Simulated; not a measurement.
# Relaxation around a Na interstitial in GaN

A Na interstitial in GaN, a crystal with space group F4̄3m: neutral, in a supercell of 55 atoms whose total spin moment was set to 1 μB. The atoms were relaxed with r²SCAN.

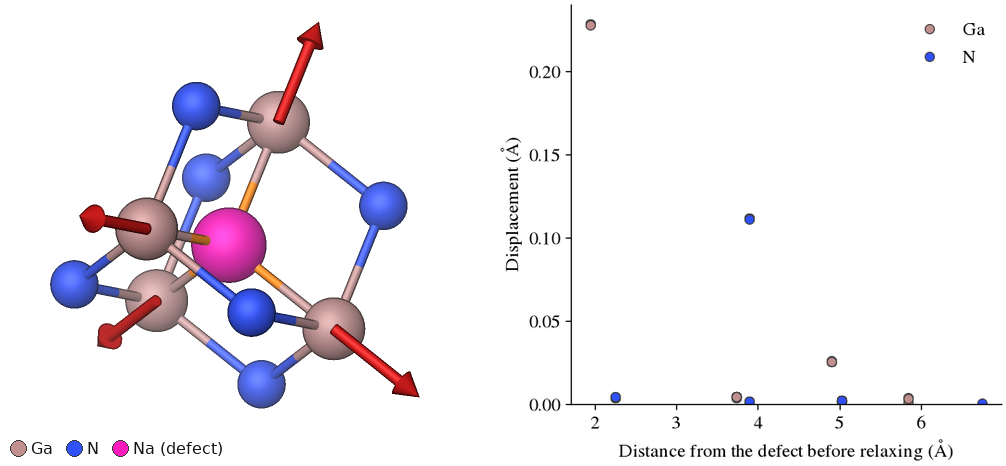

Left: the surroundings of the defect before relaxing, with arrows 7 times as long as the displacements. Right: how far each other atom moves.

The nearest neighbours of the Na atom are four Ga. Their distance from it grows from 1.95 to 2.18 Å on average. Six N from farther out come as near as that, 2.24–2.25 Å away. The largest displacement of another atom is 0.23 Å; beyond 4.8 Å, half the shortest distance between a defect and its periodic image, no atom moves by more than 0.03 Å.

Measured cost: 11 min on 4 threads of Arm Neoverse V1, shared host (relaxation of atoms, r2SCAN, spin-polarised, NaGa27N27, 55 atoms, k-mesh 2×2×2, cutoff 500 eV).
